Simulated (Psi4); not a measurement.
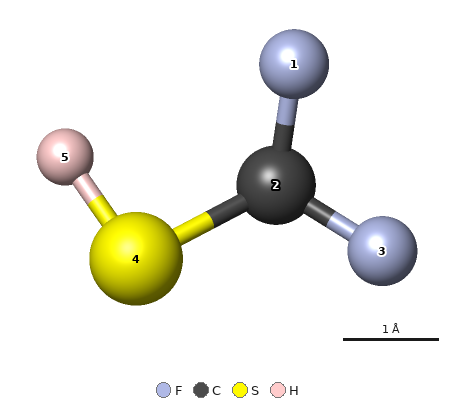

**Figure 1.** The structure as given in the input (ball-and-stick view, seen on its broad side; atoms are numbered from 1 in the order of the input). Bond lengths as drawn: C–F 1.33 to 1.34 Å, C–S 1.75 Å and H–S 1.34 Å.

# Excited-state calculation of CHF2S (part 1 of 3)

The run: excited-state calculation of CHF2S, multiplicity 2, SMILES F[C](F)S. Method and program: EOM-CCSD/LANL2DZ, UHF, core potentials LANL2DZ (Psi4 1.11).

The geometry comes from this level: GFN2-xTB (4 decimals).

### What the program printed
```
=> Loading Basis Set <=

    Name: LANL2DZ
    Role: ORBITAL
    Keyword: BASIS

    !!!  WARNING: ECP capability is in beta. Please check occupations closely.  !!!

         ---------------------------------------------------------
                                   SCF
                              UHF Reference
                        1 Threads,   1525 MiB Core
         ---------------------------------------------------------

  ==> Geometry <==

    Molecular point group: c1
    Full point group: C1

    Geometry (in Angstrom), charge = 0, multiplicity = 2:

       Center              X                  Y                   Z               Mass
    ------------   -----------------  -----------------  -----------------  -----------------
         F            1.206722289696     0.292921173167     0.869691474056    18.998403162730
         C            0.384722289696    -0.283478826833    -0.020108525944    12.000000000000
         F           -0.054577710304    -1.442878826833     0.466391474056    18.998403162730
         S           -0.829877710304     0.734821173167    -0.756608525944    31.972071174400
         H            0.027122289696     1.741721173167    -0.944408525944     1.007825032230

  Running in c1 symmetry.

  Rotational constants: A =      0.34921  B =      0.16076  C =      0.11219 [cm^-1]
  Rotational constants: A =  10468.91941  B =   4819.54922  C =   3363.48778 [MHz]
  Nuclear repulsion =  102.007254000496673

  Charge       = 0
  Multiplicity = 2
  Electrons    = 31
  Nalpha       = 16
  Nbeta        = 15

  ==> Algorithm <==

  SCF Algorithm Type is PK.
  DIIS enabled.
  MOM disabled.
  Fractional occupation disabled.
  Guess Type is SAD.
  Energy threshold   = 1.00e-08
  Density threshold  = 1.00e-08
  Integral threshold = 1.00e-12

  ==> Primary Basis <==

  Basis Set: LANL2DZ
    Blend: LANL2DZ
    Number of shells: 21
    Number of basis functions: 37
    Number of Cartesian functions: 37
    Spherical Harmonics?: false
    Max angular momentum: 1

  Core potential: LANL2DZ
    Number of shells: 3
    Number of ECP primitives: 16
    Number of ECP core electrons: 10
    Max angular momentum: 2

  ==> Integral Setup <==

  Using in-core PK algorithm.
   Calculation information:
      Number of atoms:                   5
      Number of AO shells:              21
      Number of primitives:             55
      Number of atomic orbitals:        37
      Number of basis functions:        37

      Integral cutoff                 1.00e-12
      Number of threads:                 1

  Performing in-core PK
  Using 494912 doubles for integral storage.
  We computed 26265 shell quartets total.
  Whereas there are 26796 unique shell quartets.

  ==> DiskJK: Disk-Based J/K Matrices <==

    J tasked:                  Yes
    K tasked:                  Yes
    wK tasked:                  No
    Memory [MiB]:             1144
    Schwarz Cutoff:          1E-12

  Minimum eigenvalue in the overlap matrix is 1.3960526830E-02.
  Reciprocal condition number of the overlap matrix is 3.6076267863E-03.
    Using symmetric orthogonalization.

  ==> Pre-Iterations <==

  SCF Guess: Superposition of Atomic Densities via on-the-fly atomic UHF (no occupation information).

   -------------------------
    Irrep   Nso     Nmo
   -------------------------
     A         37      37
   -------------------------
    Total      37      37
   -------------------------

  ==> Iterations <==

                        Total Energy        Delta E     RMS |[F,P]|

   @UHF iter SAD:  -245.80739048351211   -2.45807e+02   0.00000e+00
   @UHF iter   1:  -247.02903698601185   -1.22165e+00   8.87842e-03 ADIIS/DIIS
   @UHF iter   2:  -247.09026569014731   -6.12287e-02   5.00175e-03 ADIIS/DIIS
   @UHF iter   3:  -247.10570424808350   -1.54386e-02   1.27894e-03 ADIIS/DIIS
   @UHF iter   4:  -247.10945061498370   -3.74637e-03   4.76510e-04 ADIIS/DIIS
   @UHF iter   5:  -247.11035345068905   -9.02836e-04   1.86159e-04 ADIIS/DIIS
   @UHF iter   6:  -247.11047607341359   -1.22623e-04   9.93317e-05 DIIS
   @UHF iter   7:  -247.11050721544282   -3.11420e-05   4.59818e-05 DIIS
   @UHF iter   8:  -247.11051412286264   -6.90742e-06   1.93166e-05 DIIS
   @UHF iter   9:  -247.11051506230677   -9.39444e-07   7.97542e-06 DIIS
   @UHF iter  10:  -247.11051530658531   -2.44279e-07   2.01109e-06 DIIS
   @UHF iter  11:  -247.11051532199949   -1.54142e-08   6.71732e-07 DIIS
   @UHF iter  12:  -247.11051532377078   -1.77130e-09   2.18954e-07 DIIS
   @UHF iter  13:  -247.11051532395493   -1.84144e-10   7.02657e-08 DIIS
   @UHF iter  14:  -247.11051532397175   -1.68257e-11   2.68549e-08 DIIS
   @UHF iter  15:  -247.11051532397437   -2.61480e-12   1.12021e-08 DIIS
   @UHF iter  16:  -247.11051532397494   -5.68434e-13   4.33450e-09 DIIS
  Energy and wave function converged.

  ==> Post-Iterations <==

   @Spin Contamination Metric:   9.425924796E-03
   @S^2 Expected:                7.500000000E-01
   @S^2 Observed:                7.594259248E-01
   @S   Expected:                5.000000000E-01
   @S   Observed:                5.000000000E-01

    Orbital Energies [Eh]
    ---------------------

    Alpha Occupied:

       1A    -26.351285     2A    -26.350194     3A    -11.476922
       4A     -1.726865     5A     -1.654352     6A     -1.118568
       7A     -0.927725     8A     -0.809415     9A     -0.799433
      10A     -0.777394    11A     -0.715591    12A     -0.670639
      13A     -0.626803    14A     -0.561525    15A     -0.486137
      16A     -0.390936

    Alpha Virtual:

      17A      0.145683    18A      0.203428    19A      0.274206
      20A      0.303903    21A      0.392324    22A      0.525351
      23A      0.574003    24A      0.656642    25A      0.668557
      26A      0.679758    27A      0.760208    28A      1.046982
      29A      1.086689    30A      1.099959    31A      1.144883
      32A      1.190946    33A      1.299438    34A      1.306707
      35A      2.247866    36A      2.298991    37A      9.174064

    Beta Occupied:

       1A    -26.347790     2A    -26.346094     3A    -11.445174
       4A     -1.709645     5A     -1.643313     6A     -1.091934
       7A     -0.894452     8A     -0.789088     9A     -0.766204
      10A     -0.736111    11A     -0.680168    12A     -0.668686
      13A     -0.612653    14A     -0.530570    15A     -0.435478

    Beta Virtual:

      16A      0.094013    17A      0.153038    18A      0.227326
      19A      0.296066    20A      0.324001    21A      0.479833
      22A      0.552401    23A      0.602685    24A      0.662054
      25A      0.677508    26A      0.688792    27A      0.791284
      28A      1.053510    29A      1.097129    30A      1.108724
      31A      1.145522    32A      1.199025    33A      1.305056
      34A      1.311310    35A      2.253215    36A      2.308554
      37A      9.177608

    Final Occupation by Irrep:
              A
    DOCC [    15 ]
    SOCC [     1 ]
    NA   [    16 ]
    NB   [    15 ]

  @UHF Final Energy:  -247.11051532397494

   => Energetics <=

    Nuclear Repulsion Energy =            102.0072540004966726
    One-Electron Energy =                -548.0943969880904660
    Two-Electron Energy =                 198.9766276636188422
    Total Energy =                       -247.1105153239749370

  UHF NO Occupations:
  HONO-2 :   14  A 1.9989894
  HONO-1 :   15  A 1.9977858
  HONO-0 :   16  A 1.0000000
  LUNO+0 :   17  A 0.0022142
  LUNO+1 :   18  A 0.0010106
  LUNO+2 :   19  A 0.0006483
  LUNO+3 :   20  A 0.0005676

Computation Completed

Properties will be evaluated at   0.000000,   0.000000,   0.000000 [a0]

Properties computed using the SCF density matrix

 Multipole Moments:

 ------------------------------------------------------------------------------------
     Multipole            Electronic (a.u.)      Nuclear  (a.u.)        Total (a.u.)
 ------------------------------------------------------------------------------------

 L = 1.  Multiply by 2.5417464519 to convert [e a0] to [Debye]
 Dipole X            :        -14.5197314           14.5990621            0.0793308
 Dipole Y            :         11.8526222          -11.1490886            0.7035336
 Dipole Z            :        -12.7128423           12.1321092           -0.5807331
 Magnitude           :                                                    0.9156985

 ------------------------------------------------------------------------------------

	total time  =          1 seconds =       0.02 minutes
 MINTS: Wrapper to libmints.

   Calculation information:
      Number of threads:                 1
      Number of atoms:                   5
      Number of AO shells:              21
      Number of SO shells:              21
      Number of primitives:             55
      Number of atomic orbitals:        37
      Number of basis functions:        37

      Number of irreps:                  1
      Integral cutoff                 1.00e-12
      Number of functions per irrep: [  37 ]

 OEINTS: Overlap, kinetic, potential, dipole, and quadrupole integrals
         stored in file 35.

      Computing two-electron integrals...done
      Computed 242801 non-zero two-electron integrals.
        Stored in file 33.

	Wfn Parameters:
	--------------------
	Wavefunction         = CCSD
	Number of irreps     = 1
	Number of MOs        = 37
	Number of active MOs = 37
	AO-Basis             = NONE
	Semicanonical        = false
	Reference            = UHF
	Print Level          = 1

	IRREP	# MOs	# FZDC	# DOCC	# SOCC	# VIRT	# FZVR
	-----	-----	------	------	------	------	------
	 A	   37	    0	    15	    1	    21	    0
	Transforming integrals...
	IWL integrals will be deleted.
	(OO|OO)...
	Presorting SO-basis two-electron integrals.
	Sorting File: SO Ints (nn|nn) nbuckets = 1
	Constructing frozen core operators
	Starting AA/AB first half-transformation.
	Sorting AA/AB half-transformed integrals.
	Starting BB first half-transformation.
	Sorting BB half-transformed integrals.
	First half integral transformation complete.
	Starting AA second half-transformation.
	Starting AB second half-transformation.
	Starting BB second half-transformation.
	Two-electron integral transformation complete.
	(OO|OV)...
	Starting AA second half-transformation.
	Starting AB second half-transformation.
	Starting BB second half-transformation.
	Two-electron integral transformation complete.
	(OO|VV)...
	Starting AA second half-transformation.
	Starting AB second half-transformation.
	Starting BB second half-transformation.
	Two-electron integral transformation complete.
	(OV|OO)...
	Starting AA/AB first half-transformation.
	Sorting AA/AB half-transformed integrals.
	Starting BB first half-transformation.
	Sorting BB half-transformed integrals.
	First half integral transformation complete.
	Starting AA second half-transformation.
	Starting AB second half-transformation.
	Starting BB second half-transformation.
	Two-electron integral transformation complete.
	(OV|OV)...
	Starting AA second half-transformation.
	Starting AB second half-transformation.
	Starting BB second half-transformation.
	Two-electron integral transformation complete.
	(OV|VV)...
	Starting AA second half-transformation.
	Starting AB second half-transformation.
	Starting BB second half-transformation.
	Two-electron integral transformation complete.
	(VV|OO)...
	Starting AA/AB first half-transformation.
	Sorting AA/AB half-transformed integrals.
	Starting BB first half-transformation.
	Sorting BB half-transformed integrals.
	First half integral transformation complete.
	Starting AA second half-transformation.
	Starting AB second half-transformation.
	Starting BB second half-transformation.
	Two-electron integral transformation complete.
	(VV|OV)...
	Starting AA second half-transformation.
	Starting AB second half-transformation.
	Starting BB second half-transformation.
	Two-electron integral transformation complete.
	(VV|VV)...
	Starting AA second half-transformation.
	Starting AB second half-transformation.
	Starting BB second half-transformation.
	Two-electron integral transformation complete.
	Frozen core energy     =      0.00000000000000

	Size of irrep 0 of <AB|CD> integrals:      0.044 (MW) /      0.353 (MB)
	Total:                                     0.044 (MW) /      0.353 (MB)

	Size of irrep 0 of <ab|cd> integrals:      0.053 (MW) /      0.427 (MB)
	Total:                                     0.053 (MW) /      0.427 (MB)

	Size of irrep 0 of <Ab|Cd> integrals:      0.213 (MW) /      1.708 (MB)
	Total:                                     0.213 (MW) /      1.708 (MB)

	Size of irrep 0 of <IA|BC> integrals:      0.148 (MW) /      1.185 (MB)
	Total:                                     0.148 (MW) /      1.185 (MB)

	Size of irrep 0 of <ia|bc> integrals:      0.160 (MW) /      1.278 (MB)
	Total:                                     0.160 (MW) /      1.278 (MB)

	Size of irrep 0 of <Ia|Bc> integrals:      0.163 (MW) /      1.301 (MB)
	Total:                                     0.163 (MW) /      1.301 (MB)

	Size of irrep 0 of <iA|bC> integrals:      0.146 (MW) /      1.164 (MB)
	Total:                                     0.146 (MW) /      1.164 (MB)

	Size of irrep 0 of tIjAb amplitudes:       0.111 (MW) /      0.887 (MB)
	Total:                                     0.111 (MW) /      0.887 (MB)

	Nuclear Rep. energy          =    102.00725400049667
	SCF energy                   =   -247.11051532397494
	One-electron energy          =   -548.09439693660818
	Two-electron (AA) energy     =     45.72527943991164
	Two-electron (BB) energy     =     40.09119227924762
	Two-electron (AB) energy     =    113.16015589297726
	Two-electron energy          =    198.97662761213653
	Reference energy             =   -247.11051532397494

	total time  =          1 seconds =       0.02 minutes
            **************************
            *                        *
            *        CCENERGY        *
            *                        *
            **************************

    Nuclear Rep. energy (wfn)     =  102.007254000496673
    SCF energy          (wfn)     = -247.110515323974937
    Reference energy    (file100) = -247.110515323974937
```

The Psi4 run behind this (5 atoms in its input) took 44 s of wall time on one thread of AMD EPYC 7R43 (Zen 3). The host was shared with other jobs.
